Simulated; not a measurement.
**BClO···C₂H₆: density, localisation and related maps**

```yaml
atoms:
  - { symbol: B, position_ang: [-1.0519, 2.0072, 1.2736] }
  - { symbol: C, position_ang: [0.9317, -0.2200, -0.6114] }
  - { symbol: C, position_ang: [-0.1826, -1.2383, -0.4443] }
  - { symbol: O, position_ang: [-1.4847, 2.4794, 0.2543] }
  - { symbol: H, position_ang: [0.5430, 0.7415, -0.9547] }
  - { symbol: Cl, position_ang: [-0.4556, 1.3545, 2.7025] }
  - { symbol: H, position_ang: [1.6690, -0.5561, -1.3442] }
  - { symbol: H, position_ang: [1.4645, -0.0509, 0.3283] }
  - { symbol: H, position_ang: [-0.7089, -1.4077, -1.3862] }
  - { symbol: H, position_ang: [-0.9273, -0.9077, 0.2846] }
  - { symbol: H, position_ang: [0.2030, -2.2018, -0.1027] }
```

The product side of a reaction path; geometry: PBE0-D4/def2-TZVP.

Theory: RKS PBE0-D4/def2-TZVPP.

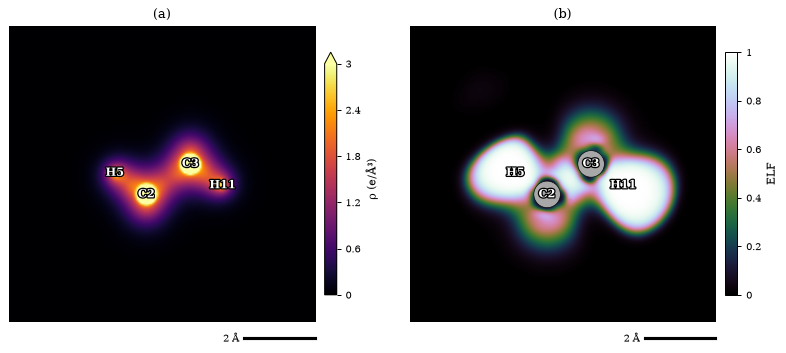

Figure 1. (a) electron density; (b) ELF on the plane of atoms C2, C3 and H11. Grey discs cover the atomic cores in the ELF map.

Question: What does the map show?

Answer: The section cuts through C and H sites. C–C (1.52 Å): ρ is about 1.7 e/Å³ halfway; the ELF peaks at about 0.95 between the atoms: a shared electron pair. C–H (1.09 Å): ρ at the midpoint is about 2 e/Å³; the ELF climbs to about 1 towards the hydrogen, as it does in any bond to H; a covalent bond by its length.

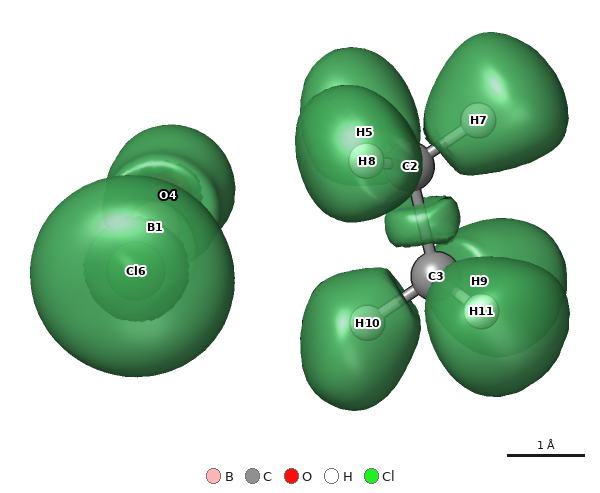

Figure 2. Isosurface of the electron localisation function at 0.75 (green), seen across its widest extent. Core shells and regions of very low density are left out.

Question: Identify the bonds, lone pairs and shells in this picture.

Answer: The surface consists of one region between bonded C–C atoms (shared pairs), six regions around hydrogen nuclei, one region on Cl in which the atom's valence shell and bonds are merged and one region on O in which the atom's valence shell and bonds are merged. Profiles from the grid: C2···B1 (3.53 Å): the ELF dips to about 0 between them (a weak contact between the two molecules). B–O (1.20 Å): the ELF peaks at about 0.85 between the atoms (a polar covalent bond).

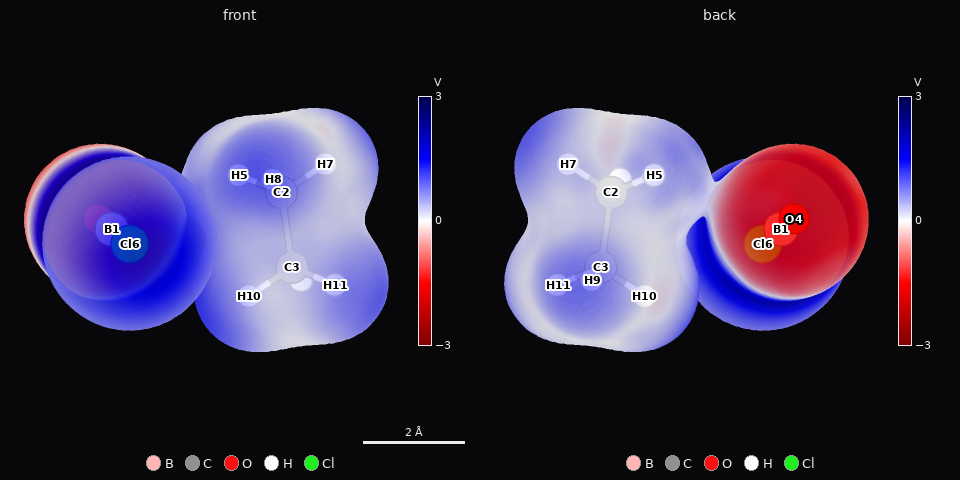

Figure 3. The molecular electrostatic potential painted on the density surface at 0.004 e/bohr³, seen from the front and from behind; red is negative and blue positive.

Question: Which sites attract a positive test charge, and which a negative one?

Answer: A positive charge is drawn to the negative regions and a negative charge to the positive ones. The most negative region (about −1.7 V) lies over O4, the most positive (about +2.1 V) over B1. Cl6 shows a σ-hole: about +1.8 V at the tip opposite its bond, against about +0.7 V on its flanks. O4 is a likely acceptor of a hydrogen bond.

The PBE0-D4/def2-TZVPP run behind this (11 atoms in its input) needed 2 s of wall time on 4 threads of Arm Neoverse V2. The command was `dft run in.yaml --threads 4 --pin off --events-out ev --progress --plain --max-ram 9574MiB`. The host was shared, so the time is rough. The program was a development build.
